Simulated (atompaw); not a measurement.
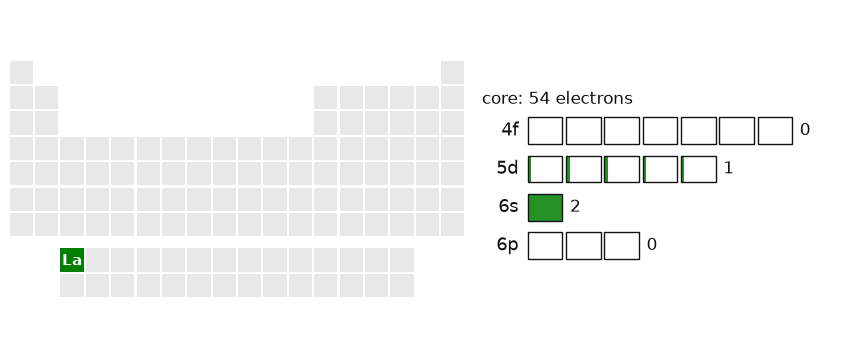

Left, the place of lanthanum in the periodic table; right, the valence shells of the reference configuration: a box for each of the 2l + 1 orbitals, shaded by the share of the shell that is filled, with the electron count at the right.

La: pseudopotential generation

Lanthanum (La, Z = 57), core [Xe], reference valence 4f0 5d1 6s2 6p0, valence charge 3. Level asked for: PAW (atompaw) potential, PBE, scalar-relativistic, made with atompaw 4.2.0.5.

### Input
```
La 57
GGA-PBE scalarrelativistic loggrid 2001 logderivrange -2 5 176
6 6 5 4 0 0
6 1 0
5 2 1
4 3 0
0 0 0
c
c
c
c
c
v
c
c
c
c
v
c
c
v
v
3
3.00 2.85 2.40 1.55
y
0.3
n
y
1.25
n
y
0.2
n
y
2
n
bloechl gaussian
bessel
```

The lines that ask for output files, and the closing END, are left off the end of the input.

Launched with:
```bash
atompaw < La.input > La.log
```

### The program's output
```
 Completed calculations for La (AE)

 Exchange-correlation type: GGA, Perdew-Burke-Ernzerhof

 Radial integration grid is logarithmic
 r0 =   1.1779470E-04 h =   6.7142977E-03   n =      2001 rmax =   8.0000000E+01

 Scalar relativistic calculation

 AEatom converged in  34 iterations
   nz     =  57.00
   delta  =       8.186973944717E-15

 All Electron Orbital energies:
  n  l      occupancy      energy
  1  0      2.0000000E+00 -2.8482624E+03
  2  0      2.0000000E+00 -4.5341349E+02
  3  0      2.0000000E+00 -9.6979951E+01
  4  0      2.0000000E+00 -1.9584330E+01
  5  0      2.0000000E+00 -2.8608766E+00
  6  0      2.0000000E+00 -2.7044798E-01
  2  1      6.0000000E+00 -4.0635997E+02
  3  1      6.0000000E+00 -8.1956789E+01
  4  1      6.0000000E+00 -1.4699570E+01
  5  1      6.0000000E+00 -1.6464004E+00
  6  1      0.0000000E+00 -9.9352956E-02
  3  2      1.0000000E+01 -6.0379653E+01
  4  2      1.0000000E+01 -7.6327052E+00
  5  2      1.0000000E+00 -2.2713922E-01
  4  3      0.0000000E+00 -3.1934720E-01

 Total energy
   Total                    :   -16986.57077795511213

 ---
 Completed calculations for La (SC)

 Exchange-correlation type: GGA, Perdew-Burke-Ernzerhof

 Radial integration grid is logarithmic
 r0 =   1.1779470E-04 h =   6.7142977E-03   n =      2001 rmax =   8.0000000E+01

 Scalar relativistic calculation

 SCatom converged in   4 iterations
   nz     =  57.00
   delta  =       3.039643123130E-15

 Valence Electron Orbital energies:
  n  l      occupancy      energy
   6  0      2.0000000E+00 -2.7044798E-01
   6  1      0.0000000E+00 -9.9352955E-02
   5  2      1.0000000E+00 -2.2713922E-01
   4  3      0.0000000E+00 -3.1934720E-01

 Total energy
   Total                    :   -16986.57077795892837
   Valence                  :     -407.27930522889466

 PAW parameters:
       lmax =            3
         rc =    3.0002549468383508
        irc =         1512
   rc_shape =    2.8624997857512158
    rc_vloc =    2.4039559782410538
    rc_core =    1.5537316313131304
   Vloc: truncated form - Vps(r)=A.sin(qr)/r for r<rc
   Projector type: Bloechl + Gram-Schmidt ortho.
   Gaussian compensation charge shape with gausstol =   1.0000E-04

 Number of basis functions     8
 No.   n  nodes  l      Energy         Cp coeff         Occ
  1    6    5    0   -0.2704480E+00 -0.2307210E+02  0.2000000E+01
  2  999    6    0    0.3000000E+00 -0.1630183E+01  0.0000000E+00
  3    6    4    1   -0.9935295E-01 -0.8967606E+02  0.0000000E+00
  4  999    5    1    0.1250000E+01  0.5076653E+00  0.0000000E+00
  5    5    2    2   -0.2271392E+00  0.1549503E+01  0.1000000E+01
  6  999    3    2    0.2000000E+00  0.1650426E+02  0.0000000E+00
  7    4    0    3   -0.3193472E+00  0.1153197E+02  0.0000000E+00
  8  999    1    3    0.2000000E+01  0.1871793E+02  0.0000000E+00

 Eigenvalues of overlap operator (in the basis of projectors):
    1       -5.64202384E-02
    2        1.53945416E-02
    3        2.02317620E-01
    4        1.27582350E+00
    5        1.64318800E+00
    6        4.07894094E+01
    7        5.23119269E+01
    8        1.71327942E+03

The overlap operator has at least one negative eigenvalue!
It might be not positive definite...
Program is stopping.
This probably means that your projectors are too similar
or that your PAW basis is incomplete.
Advice: try to change your input parameters (f.i. : reference energies).
```

### What the run reported

- outcome: ended with an error
- hardware: 1 CPU thread, shared host
- wall time: 6.2 s

### What went wrong

The generator stopped with the message “atompaw: The overlap operator has at least one negative eigenvalue!”. In words: the overlap operator built from these waves and projectors is not positive definite.
